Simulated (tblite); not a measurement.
Run report: C₇H₁₀O, molecular dynamics

System: C₇H₁₀O, SMILES C=CC[C@H](C=C)C=O.
Method: GFN2-xTB Langevin dynamics, gas phase (tblite 0.8.0).

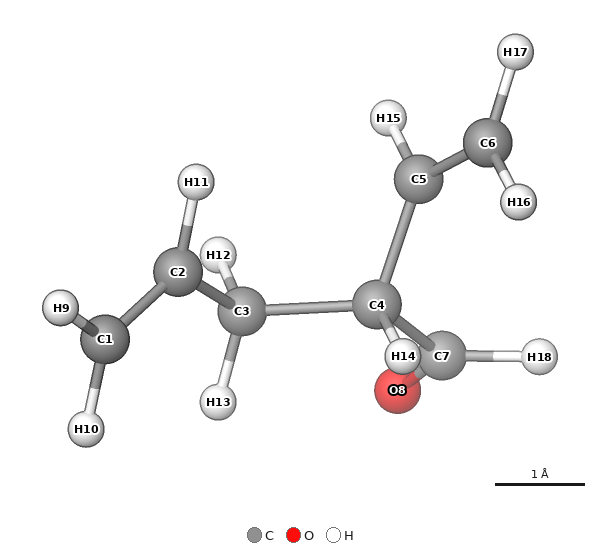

**Figure 1.** The input geometry (ball-and-stick view, seen at a tilt; atoms are numbered from 1 in the order of the input). Bond lengths as drawn: C–C 1.32 to 1.54 Å, C–H 1.08 to 1.11 Å and C–O 1.20 Å.

### The input
```
{"job": {"kind": "md", "xc": "GFN2-xTB", "basis": "xTB", "temperature": 600, "steps": 2000, "every": 50}, "charge": 0, "multiplicity": 1}
C      2.682212    -1.015809    -0.348088
C      1.416650    -1.025282     0.024574
C      0.269584    -0.715595    -0.882194
C     -0.520377     0.501120    -0.378356
C     -1.193975     0.227544     0.937445
C     -1.105927     1.007317     1.998269
C     -1.595861     0.900874    -1.362376
O     -1.876464     0.316011    -2.368184
H      3.481722    -1.242152     0.336501
H      2.972202    -0.788546    -1.361192
H      1.147423    -1.252844     1.048283
H     -0.407312    -1.572930    -0.931590
H      0.628202    -0.513283    -1.892735
H      0.149446     1.361642    -0.265078
H     -1.786975    -0.676903     0.964811
H     -0.517517     1.910183     1.994851
H     -1.609470     0.770262     2.919693
H     -2.142324     1.814707    -1.052956
```

The first line tells a small driver script what to run in tblite; the rest is the geometry in Å.

Run on 1 CPU thread, shared host.

Launched with:
```bash
OMP_NUM_THREADS=1 python <driver script> task.json out
```

### Log
```
t/fs     T/K      E/eV
    0.0   508.9   -654.75834
   25.0   423.5   -653.97307
   50.0   447.1   -654.07605
   75.0   311.9   -653.84185
  100.0   381.5   -653.75910
  125.0   654.8   -653.81189
  150.0   358.1   -652.99312
  175.0   515.8   -653.67921
  200.0   529.4   -653.67397
  225.0   490.4   -653.51441
  250.0   481.6   -653.28347
  275.0   550.5   -653.58122
  300.0   764.4   -653.55021
  325.0   621.3   -653.49147
  350.0   677.1   -653.42755
  375.0   627.7   -653.64727
  400.0   570.6   -653.55095
  425.0   521.1   -653.71478
  450.0   534.7   -653.72802
  475.0   548.4   -653.60872
  500.0   509.9   -653.59068
  525.0   408.0   -653.10740
  550.0   403.9   -653.16490
  575.0   552.7   -653.56009
  600.0   654.6   -653.56140
  625.0   633.4   -653.39368
  650.0   727.3   -653.48617
  675.0   516.2   -653.04665
  700.0   622.8   -653.47608
  725.0   616.9   -653.72782
  750.0   341.5   -653.30149
  775.0   612.7   -653.52920
  800.0   518.5   -653.39414
  825.0   551.5   -653.58271
  850.0   496.6   -653.63610
  875.0   554.7   -653.37334
  900.0   483.0   -653.41185
  925.0   738.7   -653.38653
  950.0   528.3   -653.74049
  975.0   567.3   -653.48874
 1000.0   612.5   -653.64620
```

### Trajectory as extended XYZ (Å, eV, eV/Å), 12 of the 41 frames kept, from step=0 to step=40
```
18
Properties=species:S:1:pos:R:3:forces:R:3 step=0 time_fs=0.0 energy=-654.75834 temperature=508.9
C     2.6822   -1.0158   -0.3481    0.0001  -0.0014   0.0010
C     1.4166   -1.0253    0.0246   -0.0039  -0.0005  -0.0012
C     0.2696   -0.7156   -0.8822   -0.0005   0.0021  -0.0023
C    -0.5204    0.5011   -0.3784    0.0031   0.0010  -0.0058
C    -1.1940    0.2275    0.9374   -0.0016  -0.0007  -0.0042
C    -1.1059    1.0073    1.9983    0.0029  -0.0011   0.0003
C    -1.5959    0.9009   -1.3624   -0.0023  -0.0050   0.0035
O    -1.8765    0.3160   -2.3682   -0.0028   0.0041   0.0042
H     3.4817   -1.2422    0.3365    0.0019   0.0004   0.0003
H     2.9722   -0.7885   -1.3612   -0.0003  -0.0022   0.0010
H     1.1474   -1.2528    1.0483    0.0025  -0.0014  -0.0016
H    -0.4073   -1.5729   -0.9316    0.0041   0.0011  -0.0003
H     0.6282   -0.5133   -1.8927    0.0002  -0.0001  -0.0002
H     0.1494    1.3616   -0.2651    0.0011   0.0012   0.0040
H    -1.7870   -0.6769    0.9648   -0.0033  -0.0050  -0.0008
H    -0.5175    1.9102    1.9949   -0.0016   0.0084  -0.0009
H    -1.6095    0.7703    2.9197   -0.0026   0.0009   0.0045
H    -2.1423    1.8147   -1.0530    0.0029  -0.0017  -0.0015
18
Properties=species:S:1:pos:R:3:forces:R:3 step=4 time_fs=100.0 energy=-653.75910 temperature=381.5
C     2.3664   -1.1493    0.5578   -2.9354   1.8409  -3.5833
C     1.0722   -1.2478    0.2028    0.6390   0.5422   0.3757
C     0.4417   -0.5254   -0.9798    2.1947  -0.8730  -0.2319
C    -0.5663    0.5271   -0.6023   -0.6253  -1.4869   1.0959
C    -1.1305    0.2160    0.7871   -0.0019   1.6400  -1.1613
C    -1.0469    1.0446    1.7914    0.2599   1.4586   2.0922
C    -1.7415    0.3648   -1.4693   -2.3826   0.1282   1.0598
O    -1.8436    0.0444   -2.5997    0.3883  -0.2463  -1.5809
H     2.7493   -1.6288    1.3297    1.4996  -1.9903   3.1670
H     3.0438   -0.5393   -0.0274   -0.1195  -0.0721   0.0164
H     0.3415   -1.8269    0.7901    0.6518   0.1906  -0.2496
H    -0.0199   -1.3198   -1.5632   -0.1774   0.0457  -0.2832
H     1.2546   -0.0769   -1.5950   -0.4508  -0.3137   0.2773
H    -0.1957    1.5045   -0.7599    0.5249   1.0818   0.3862
H    -1.9464   -0.4736    0.7546    0.2055  -0.8409   0.3169
H    -0.4464    1.9717    1.9495   -0.1307  -1.0800  -0.8757
H    -1.5924    0.8805    2.7196   -0.0597  -0.3263  -0.2360
H    -2.7145    0.4533   -0.8490    0.5197   0.3018  -0.5855
18
Properties=species:S:1:pos:R:3:forces:R:3 step=7 time_fs=175.0 energy=-653.67921 temperature=515.8
C     1.9540   -1.1922    0.8885   -1.3838   0.8395  -3.7656
C     0.7700   -1.5966    0.3720    1.3405  -0.3045   1.5224
C     0.1941   -1.0848   -0.8967    0.2191  -1.0788   0.1889
C    -0.6452    0.1489   -0.6163   -0.8271   1.4033  -1.5016
C    -1.0934    0.3286    0.7969    0.8343  -0.8251  -1.1036
C    -0.3088    0.9363    1.6422    1.3261   1.4859   1.8779
C    -1.7399    0.3087   -1.6883    0.0184   0.3821   2.5525
O    -1.8125   -0.3739   -2.6554   -0.5135   0.2615  -0.6527
H     2.4102   -1.6507    1.6741    0.7995  -0.7617   2.0039
H     2.6120   -0.4941    0.2713   -1.0072  -0.9007   0.9542
H     0.1249   -2.3132    0.9366    0.7276   0.6303  -0.4236
H    -0.3545   -1.9294   -1.3792    0.0343   0.8485   0.2171
H     1.0081   -0.7864   -1.5472    0.0859  -0.0780  -0.3032
H     0.0029    1.0045   -0.7744    0.3265   0.4244  -0.3259
H    -1.8281   -0.3799    1.0488   -0.8666  -0.4519   0.8282
H     0.5018    1.6870    1.5450   -0.5470  -0.7677  -1.2871
H    -0.3379    0.8433    2.7108   -1.0487  -0.3304   0.4628
H    -2.4960    1.0897   -1.2669    0.4817  -0.7765  -1.2445
18
Properties=species:S:1:pos:R:3:forces:R:3 step=11 time_fs=275.0 energy=-653.58122 temperature=550.5
C     2.1316   -1.8943    0.5468    0.0133  -0.0738   1.0248
C     0.8441   -1.7422    0.5840   -1.8346   0.1973  -0.3706
C     0.0496   -1.3606   -0.6286    0.2942  -0.5831  -2.8199
C    -0.5213    0.0418   -0.7285    0.4504   1.6213   2.3424
C    -0.7155    0.7212    0.7080   -2.8822  -2.6641  -2.1325
C     0.2456    1.1205    1.4529    1.7733   0.6196   1.9401
C    -1.7886    0.1918   -1.4837   -0.4980   0.7411  -1.6703
O    -2.2716   -0.4441   -2.4005    0.7914   0.1340   1.4095
H     2.6914   -2.2870    1.3381    0.5716  -0.3642   1.0935
H     2.6810   -1.4947   -0.2221    1.0868   0.3435  -1.8623
H     0.1947   -1.9588    1.4471    0.5849  -0.1376  -0.4134
H    -0.7483   -2.0899   -0.7044   -0.6010  -0.0549   0.2733
H     0.5252   -1.5149   -1.7261   -0.0113   0.1347   2.4910
H     0.2256    0.7484   -1.1312   -0.1805  -0.3793  -0.5462
H    -1.7499    0.5285    1.0059    0.2953   0.6054   0.3928
H     1.2127    1.0727    1.0335    1.0757   0.2234  -0.3596
H     0.2887    1.4218    2.5138   -0.7205  -0.0703  -0.8424
H    -2.2276    1.1948   -1.2383   -0.2089  -0.2930   0.0498
18
Properties=species:S:1:pos:R:3:forces:R:3 step=15 time_fs=375.0 energy=-653.64727 temperature=627.7
C     2.2967   -2.5742    0.1697    0.8260  -0.7179  -0.1931
C     1.1724   -2.0205    0.5589    2.6978   0.5274   3.6764
C     0.0187   -1.6099   -0.1523   -1.6482  -0.7072  -1.6312
C    -0.1317   -0.1471   -0.5263    0.9150   0.6072  -1.3054
C     0.2216    0.6638    0.6925   -4.2080  -1.6902   0.2613
C     1.1861    1.4826    0.8846    2.1247   0.8385   0.5776
C    -1.5224   -0.1359   -1.2893    0.9672   0.7829   0.4620
O    -2.2255   -1.1040   -1.3752    0.3338   0.7750   0.0036
H     3.1739   -2.9150    0.7327   -0.8158   0.6086   0.3675
H     2.4341   -2.8584   -0.8293   -0.0777  -0.3308  -1.4791
H     1.2242   -1.7184    1.6467   -0.5213  -0.2950  -0.8721
H    -0.8504   -1.8330    0.4865   -0.0118  -0.3626  -0.5087
H     0.0060   -2.1207   -1.1517   -0.3912  -0.1587   0.9046
H     0.7394    0.0785   -1.2427   -1.3938  -0.0272   0.2609
H    -0.4901    0.4964    1.5410    0.6149  -0.1478  -0.6305
H     1.8675    1.7314    0.0916    0.2870   0.1851   0.1390
H     1.4160    1.6924    1.9234    0.1324   0.7383  -0.4416
H    -1.7743    0.8450   -1.7975    0.1691  -0.6254   0.4089
18
Properties=species:S:1:pos:R:3:forces:R:3 step=18 time_fs=450.0 energy=-653.72802 temperature=534.7
C     2.5592   -2.8127    0.2037    1.3966  -1.2644   1.4821
C     1.4645   -2.4525    0.8163   -1.4393   1.2134  -1.5565
C     0.1594   -2.0182    0.0454    1.7636  -0.0857   2.1698
C     0.1314   -0.5880   -0.4298   -1.0589   1.1519  -0.2367
C     0.1954    0.5489    0.5762   -1.1308   0.1286  -0.1155
C     0.5910    1.8031    0.3695   -0.9571  -1.6624   1.6344
C    -1.3093   -0.2589   -0.9805    0.3218   0.1453   0.7901
O    -2.2495   -0.9589   -0.7299    0.0596   0.0686  -0.3491
H     3.4166   -3.1955    0.7862   -0.4114   0.5779  -0.0932
H     2.7004   -3.0566   -0.7901   -0.2214   0.0334  -1.8781
H     1.5513   -2.3217    1.8652   -0.6059   0.1891   0.6607
H    -0.6254   -2.1548    0.7515   -0.8934  -0.3875   0.3437
H     0.0430   -2.5939   -0.8358   -0.1640  -0.9349  -0.5361
H     0.8545   -0.5876   -1.2236    0.4730   0.9671  -0.3926
H    -0.5231    0.5062    1.4279    0.9954  -0.8693  -0.3942
H     1.0591    2.2199   -0.4257    1.4638   0.6219  -2.1507
H     0.4340    2.4408    1.1922   -0.1423   0.9225   0.6041
H    -1.4820    0.7839   -1.3975    0.5506  -0.8155   0.0177
18
Properties=species:S:1:pos:R:3:forces:R:3 step=22 time_fs=550.0 energy=-653.16490 temperature=403.9
C     2.5965   -2.6796    0.3020    1.9769   0.1867  -2.0710
C     1.6132   -1.9792    0.8425    0.4807  -1.2173   2.2304
C     0.2310   -1.9751    0.2067    0.4876   1.3844   1.0369
C     0.1069   -0.5894   -0.6015   -1.3411  -2.8072  -0.1758
C     0.2155    0.4621    0.4097    1.2855   0.8906   0.9903
C    -0.3985    1.6129    0.4361   -0.5277   1.7072   1.4970
C    -1.3288   -0.5570   -1.2627    0.3730   0.7290   2.2018
O    -2.2651   -0.2683   -0.5438    0.5873  -0.4875  -0.7059
H     3.6832   -2.7868    0.5879   -1.5901   0.3250   0.5769
H     2.5948   -2.9759   -0.7796   -0.6425   0.0654   0.9312
H     1.8019   -1.7556    1.9617   -0.7908   0.1719  -1.8335
H    -0.5662   -2.0202    0.9401   -0.0550   0.4075   0.4810
H     0.1548   -2.9246   -0.2643   -0.1061  -0.2962  -1.4714
H     1.0087   -0.6652   -1.2125   -0.4469   0.5848  -0.6329
H     0.9565    0.4101    1.2010    0.6138  -0.6216  -0.5484
H    -1.3445    1.7514    0.0320   -1.1009   0.4505  -1.4895
H    -0.1821    2.4560    1.1352    0.1761  -1.1330  -0.3368
H    -1.5459   -0.7309   -2.3042    0.6202  -0.3401  -0.6803
18
Properties=species:S:1:pos:R:3:forces:R:3 step=25 time_fs=625.0 energy=-653.39368 temperature=633.4
C     2.7313   -2.6199    0.1444   -0.5094   2.7028   1.8855
C     1.7094   -2.0282    0.8094    0.4995  -0.8051  -1.1968
C     0.3160   -1.9620    0.1947    1.1915  -3.3822   0.0739
C    -0.1551   -0.6675   -0.3673    1.1312   1.3045   0.2475
C     0.1524    0.4683    0.5703    1.0571   1.2546   0.6093
C    -0.5991    1.5393    0.8207    1.7789   0.5218   1.3757
C    -1.4978   -0.8410   -0.8742   -4.0390   0.2284   0.5522
O    -2.5261   -0.1756   -0.8009    1.8274  -0.0322  -0.0602
H     3.7617   -2.3246    0.4151   -0.7401  -1.1063  -0.0352
H     2.4901   -2.9634   -0.8047    0.2796  -0.6423  -1.4746
H     1.8316   -1.7501    1.8253    0.0638   0.6166   0.5216
H    -0.4016   -2.4287    0.8902    0.0686   0.4136  -0.0644
H     0.4295   -2.6807   -0.6730   -0.5496   0.4125   0.6558
H     0.3852   -0.5842   -1.3336    0.3912   0.6547   0.3099
H     1.1647    0.4515    1.0717   -0.8090  -0.0707  -1.1840
H    -1.6227    1.4953    0.7450   -1.9565   0.2008  -1.0640
H    -0.2581    2.4723    1.3802   -0.1139  -1.6608  -0.5514
H    -1.6768   -1.8551   -1.2372    0.4286  -0.6107  -0.6010
18
Properties=species:S:1:pos:R:3:forces:R:3 step=29 time_fs=725.0 energy=-653.72782 temperature=616.9
C     2.5698   -2.5141   -0.2380    2.6430  -0.0709   0.8985
C     1.8223   -1.8323    0.6062    0.6634   0.0054  -0.6463
C     0.3031   -1.9565    0.4303    2.8576   0.6107   0.9094
C    -0.2464   -0.8108   -0.3877   -0.0808   0.6376   2.2456
C     0.0986    0.5060    0.3776    0.4358   0.2407   0.4109
C    -0.6867    1.2053    1.2124    1.7871   0.1639  -0.3266
C    -1.6998   -0.9573   -0.3386   -2.1469   1.7734  -2.6023
O    -2.4133   -0.2341   -1.0281    0.3632  -0.9980   1.0049
H     3.7200   -2.6160   -0.1893   -2.0004   0.5069  -0.0780
H     2.1100   -3.1386   -0.9261   -0.4640  -1.0242  -1.2218
H     2.3958   -1.1883    1.2769   -1.0489  -0.0480   0.2013
H    -0.0650   -1.8675    1.4213   -0.8239  -0.0705   0.9462
H     0.1784   -2.9595    0.0755   -0.6190  -0.2634  -0.5746
H     0.1104   -0.7620   -1.3894    0.3583   0.1090  -0.7125
H     1.1759    0.7217    0.2464   -0.8079   0.2944   0.0699
H    -1.6653    0.9155    1.4110   -1.5004  -0.5339  -0.0306
H    -0.4495    2.1131    1.8240    0.4544  -1.0132  -1.0086
H    -2.1511   -1.7485    0.2464   -0.0707  -0.3199   0.5146
18
Properties=species:S:1:pos:R:3:forces:R:3 step=33 time_fs=825.0 energy=-653.58271 temperature=551.5
C     2.3017   -2.8615   -0.7432   -0.2985  -1.7939   2.2362
C     1.8967   -1.9959    0.1895   -0.1631   1.2125  -0.3473
C     0.4827   -1.7459    0.7763    0.5677  -1.6298  -3.5748
C    -0.1402   -0.7328   -0.2526    0.2227  -0.0512  -0.8390
C     0.2136    0.6924    0.0967   -1.4099  -0.2745   1.6483
C    -0.3503    1.2139    1.2142    1.1864  -0.9439  -1.8948
C    -1.6264   -0.9563   -0.4593    0.7756  -1.3313   0.6843
O    -2.6013   -0.3052   -0.5979   -0.5170   2.2836  -0.2560
H     3.3379   -2.8424   -1.0729   -0.5064   0.0367  -0.1885
H     1.8255   -3.8824   -0.6753    0.2995   1.2535  -0.9775
H     2.5550   -1.1098    0.3233   -0.6029  -0.4173   0.0540
H     0.5637   -1.3503    1.7051    0.2489   1.4045   2.6410
H    -0.1371   -2.6587    0.8664    0.4000   0.2102  -0.4068
H     0.3057   -1.0408   -1.2667   -0.6018   0.5297   1.0540
H     0.8672    1.1609   -0.6128    0.0141   0.5572   0.2541
H    -0.9746    0.6621    1.8828   -0.2261  -0.4513  -0.1313
H    -0.1660    2.1861    1.5543    0.3324   1.1714   0.1013
H    -1.8264   -2.0075   -0.4248    0.2784  -1.7662  -0.0571
18
Properties=species:S:1:pos:R:3:forces:R:3 step=36 time_fs=900.0 energy=-653.41185 temperature=483.0
C     2.6794   -2.6122   -0.5667   -1.2460  -2.3396  -3.0433
C     1.9637   -2.1089    0.3942    0.0679   1.0815   1.4233
C     0.4944   -1.8308    0.5800    0.3050   0.6184   0.2315
C    -0.2696   -0.6964   -0.2743    2.3117  -2.1589  -0.0568
C    -0.0692    0.7234    0.0024   -1.5291   0.7160   2.9572
C    -0.4832    1.2639    1.1868   -0.3957  -0.4155  -2.2407
C    -1.6230   -1.2076   -0.4191   -2.9817   0.5574   1.2177
O    -2.6074   -0.6418    0.0253    0.6911  -0.6374  -0.6065
H     3.6560   -3.0168   -0.4047    0.3534   0.4148  -0.0627
H     2.1929   -3.0423   -1.5484    0.8998   1.2263   1.6465
H     2.5395   -1.9600    1.2964   -0.0001   0.4167   0.3137
H     0.3766   -1.7113    1.6889   -0.4613   0.0387  -1.1283
H     0.0913   -2.7578    0.2105   -0.8124  -0.4383   0.2784
H     0.1289   -0.8669   -1.2447    0.7903  -0.2823  -1.3058
H     0.2363    1.2864   -0.8568    0.4734   0.4216   0.2604
H    -1.1301    0.7371    1.9142    1.1191   0.2861  -0.5306
H    -0.4641    2.3376    1.2076    0.0859   0.1452   0.5794
H    -1.7600   -2.2002   -0.9179    0.3287   0.3493   0.0667
18
Properties=species:S:1:pos:R:3:forces:R:3 step=40 time_fs=1000.0 energy=-653.64620 temperature=612.5
C     2.9303   -2.2139   -0.6736   -1.0490  -1.3398  -0.4006
C     2.0365   -1.5237    0.0078   -0.8891   0.7775   1.0817
C     0.5893   -1.8303    0.4278    0.4208   0.6167  -0.6822
C    -0.2561   -0.8998   -0.5464   -1.0889  -0.1678   0.8890
C    -0.1692    0.5113    0.1829    0.2233  -1.8667  -1.7573
C    -0.7888    0.9222    1.2678    1.2979   1.9630   0.2355
C    -1.7028   -1.4980   -0.7113    1.3483   2.4256  -1.3516
O    -2.3617   -1.8454    0.1980   -0.9310  -0.9371   1.1710
H     3.8638   -1.7169   -0.9675   -0.5103  -0.8725   0.0886
H     2.6126   -3.2829   -0.9869    1.1235   1.8458   0.3334
H     2.2496   -0.4897    0.3140    0.2638  -0.4342  -0.1652
H     0.3608   -1.5452    1.4865    0.4225  -0.1511  -0.9183
H     0.2961   -2.8683    0.3115    0.1535  -0.1771  -0.2376
H     0.1899   -0.8772   -1.5584   -0.0285   0.1952   0.6032
H     0.6714    1.0399   -0.2903   -0.4987   0.0376   0.6087
H    -1.6679    0.5428    1.7513    0.2074  -0.2989  -0.0696
H    -0.2963    1.8644    1.7030   -1.2721  -1.2477  -0.4039
H    -2.1773   -1.3564   -1.7663    0.8066  -0.3686   0.9753
```

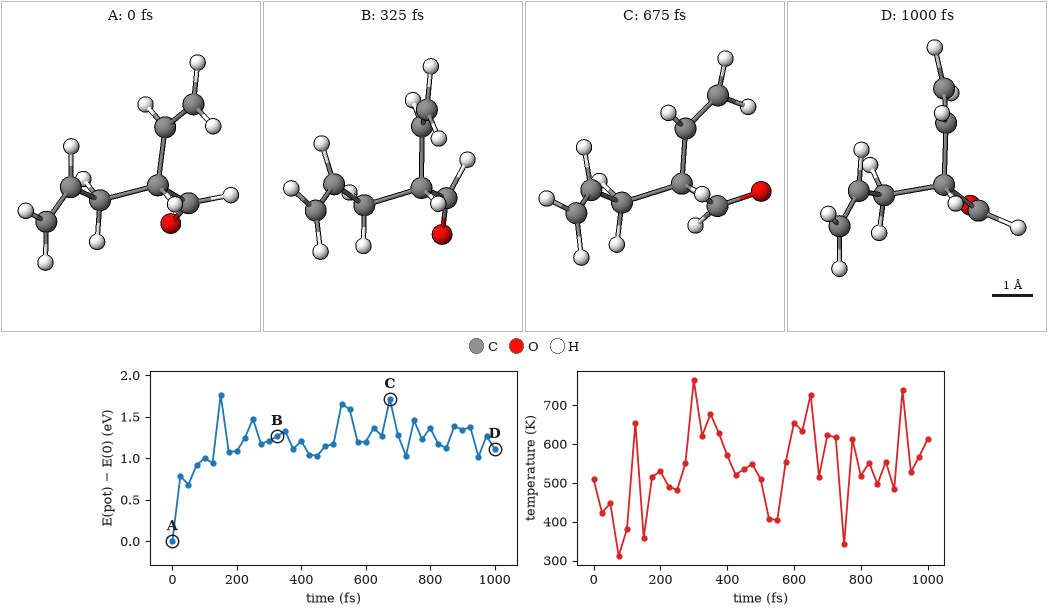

**Figure 2.** Frames of the molecular dynamics (ball-and-stick, seen at a tilt) above the curves, on which the letters mark them. The trajectory kept here has 41 frames over 1000 fs. The temperature starts at 509 K, ranges from 312 to 764 K and averages 555 K over the second half. The potential energy ends 1.112 eV above its first value. After an unweighted best fit of the last frame on the first, the root-mean-square displacement is 1.15 Å, and H16 has moved furthest (3.03 Å).

### Summary

```csv
quantity,value
outcome,finished
mean temperature over the second half,555 K
trajectory,"41 frames kept, 1000 fs"
wall time,12 s
peak memory,0.18 GiB
```

Hardware: one thread of Arm Neoverse V1. The machine was shared with other jobs.
